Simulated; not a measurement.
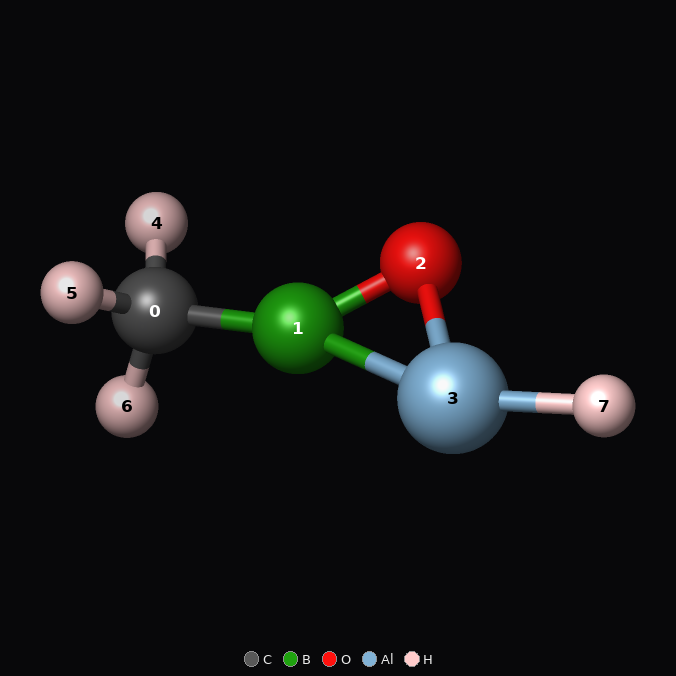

The picture shows the input geometry. Atoms are numbered from 0, in the order of the input.

Input:

```yaml
crystal:
  periodic: [false, false, false]
  atoms:
    - {symbol: C, position_ang: [-0.191184, 1.356932, -0.370645]}
    - {symbol: B, position_ang: [0.050704, -0.120880, 0.025394]}
    - {symbol: O, position_ang: [1.119756, -0.856479, 0.319430]}
    - {symbol: Al, position_ang: [-0.228048, -2.061095, 0.485688]}
    - {symbol: H, position_ang: [0.745729, 1.920016, -0.416699]}
    - {symbol: H, position_ang: [-0.861261, 1.837966, 0.347489]}
    - {symbol: H, position_ang: [-0.688845, 1.412905, -1.342927]}
    - {symbol: H, position_ang: [0.145349, -3.546467, 0.896369]}
basis:
  gaussian: {orbitals: def2-SVP}
hamiltonian: {xc: {name: PBE}, dispersion: d3bj}
md: {timestep: 1 fs, n_steps: 50, ensemble: nve, temperature: 300, initial_velocities: maxwell_boltzmann, seed: 269}
```

Command:

```sh
dft run in.yaml --threads 2 --pin off --events-out ev --progress --plain --max-ram 4352MiB
```

What the program printed (its end):

```
mean field -10409.48617479 eV, -382.5415611203 hartree, gradient 1.4e-5 eV, S^2 0.000000; 1 other end points of the search recorded, 0 dependent functions left out
the calculation of the forces begins
reference -10409.48621314 eV, -382.5415625296 hartree; 18, 18 occupied and 62, 62 virtual orbitals, 880 factors
md step    50: t =    50.00 fs  T =    65.3 K  F+E_penalty+E_count = -10409.60867757 eV  E_kin = 0.050624 eV  conserved = -10409.55805402 eV  (29 SCF iters, 3 dispersion substeps)
Total energy: -10409.60871591 eV, -382.5460644237 hartree
Atom 0 at    -0.223596     1.279333    -0.350725 Å, force    -0.712057     1.883056    -1.825297 eV/Å
Atom 1 at     0.162926    -0.111592     0.046814 Å, force     1.098670    -0.689813     0.469582 eV/Å
Atom 2 at     1.223569    -0.814744     0.338697 Å, force    -0.551069    -0.033519    -0.101444 eV/Å
Atom 3 at    -0.328393    -2.056754     0.460968 Å, force     0.569509    -0.485115     0.220757 eV/Å
Atom 4 at     0.625352     1.938057    -0.724872 Å, force    -0.420451    -0.590477     0.463616 eV/Å
Atom 5 at    -0.769697     1.821842     0.447935 Å, force    -0.055906    -0.046077    -0.025410 eV/Å
Atom 6 at    -0.938738     1.176883    -1.236883 Å, force     0.392930     0.243919     0.774621 eV/Å
Atom 7 at     0.645034    -3.265935     0.886848 Å, force    -0.321626    -0.281974     0.023575 eV/Å
Dipole moment:    -0.327843     0.174109    -0.089875 e Å
```

The calculation finished and met its thresholds.

The run behind this (8 atoms in its input) needed 55 s (wall time) on 2 threads of Arm Neoverse V1. The host was shared, and the program was a development build.
